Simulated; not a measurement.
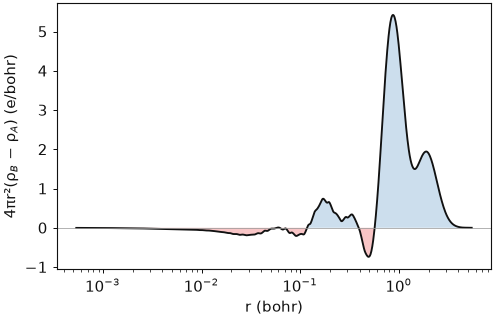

Two charge states of plutonium were computed: Pu⁴⁺ in [Xe] 4f14 5d10 5f5 6s2 6p5 (5f5/2: 5, 6p1/2: 1, 6p3/2: 4); Pu⁹⁺ in [Xe] 4f14 5d9 6s2 6p6 (5d3/2: 4, 5d5/2: 5). Computed with the in-house radial solver: Dirac Kohn-Sham, relativistic LDA (MacDonald-Vosko exchange, VWN5 correlation), spin-unpolarised, spherical densities, finite nucleus.

The plot shows the radial density of run B less that of run A; on the logarithmic r axis, areas aren't charges.

Question: Which run is A and which is B? Where does the charge move?

Answer: A is Pu⁹⁺ in [Xe] 4f14 5d9 6s2 6p6 (5d3/2: 4, 5d5/2: 5); B is Pu⁴⁺ in [Xe] 4f14 5d10 5f5 6s2 6p5 (5f5/2: 5, 6p1/2: 1, 6p3/2: 4). B holds 5.1 electrons more than A where the difference is positive (most at r = 0.87 bohr) and hardly less anywhere, a net change of +5. The energy of B less that of A is −519.5 eV.

Timing: of two timed runs behind this, the shorter took 0.17 s of wall time and the longer 0.2 s, on one thread (processor not recorded).
